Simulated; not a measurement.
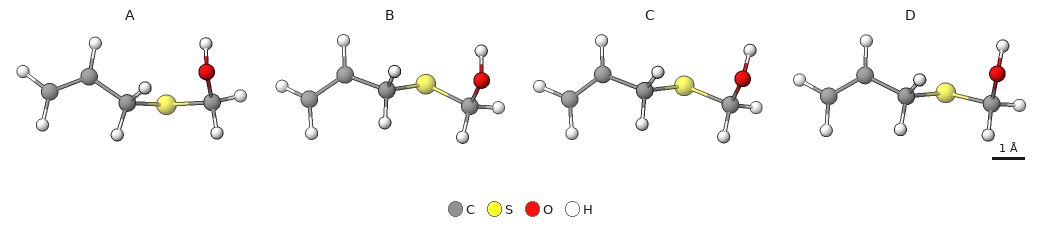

4 geometries from one relaxation of C4H8OS, in shuffled order. The picture is a ball-and-stick view, seen face on.

The run prepares the start of a later molecular dynamics calculation, from a guessed geometry.

Method: RKS PBE/STO-3G. (no spin polarisation; force threshold 0.02 eV/Å; at most 40 steps)

**Put them in the order of the run, from the start to the converged end.**

B, C, D, A. They are steps 0, 3, 11, 20, at +0.832 eV, +0.107 eV, +0.019 eV relative to the last. The largest move after the best rigid fit is that of the S atom, 0.71 Å. Largest moves by element: S 0.71 Å, H 0.65 Å, O 0.55 Å, C 0.42 Å. Some distances before and after: C–S 1.724 → 1.847 Å, C–S 1.765 → 1.860 Å, C–H 1.042 → 1.102 Å, C–C 1.385 → 1.346 Å. Bond angles that change, for instance: C–S–C 102.3° → 93.8°, S–C–H 110.4° → 103.1°, O–C–H 106.9° → 113.2°. Among other motions, groups turn about C–S by about 40°, C–S by about 20°. After 19 accepted moves (20 points after the start) the energy has fallen by 0.832 eV. The largest force component goes from 5.1 to 0.014 eV/Å. The line search rejected the trial step at point 7 of the run, counted from 0.

Limits of the set-up: STO-3G is a minimal basis, so the numbers are rough.

Run time: the PBE/STO-3G relaxation behind this (14 atoms in its input) took 51 s of wall time on one thread of Arm Neoverse V2. Command: `dft run input.yaml --threads 1 --pin off --max-ram 2048MiB --backend cpu --events-out ev --progress --plain --runs-dir out`. The host was shared, and the program was a development build.
